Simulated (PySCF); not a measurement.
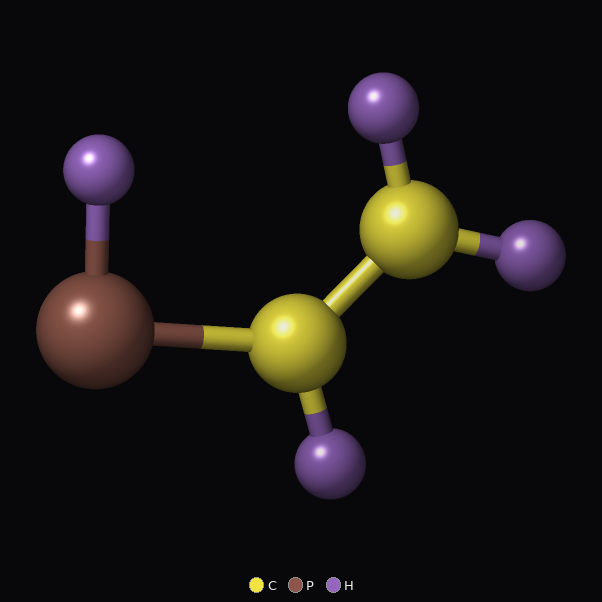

The species has charge −1 and is a spin singlet. Computed geometry: GFN2-xTB optimisation. No frequency run is at hand to confirm it as a minimum.

Give the structural formula.

SMILES: C=C[PH-]

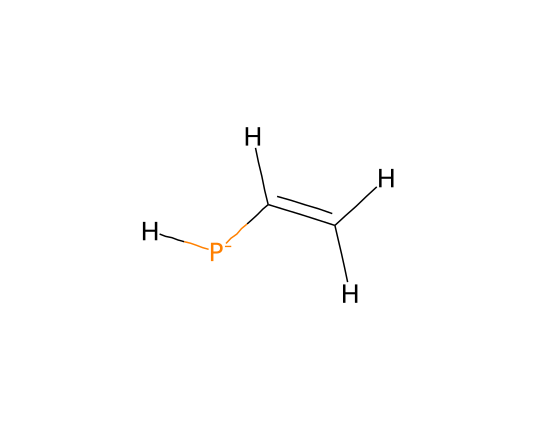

Timing: the TDDFT wB97X-D/def2-SVPD run behind this (7 atoms in its input) took 14 s on one thread (processor not recorded).
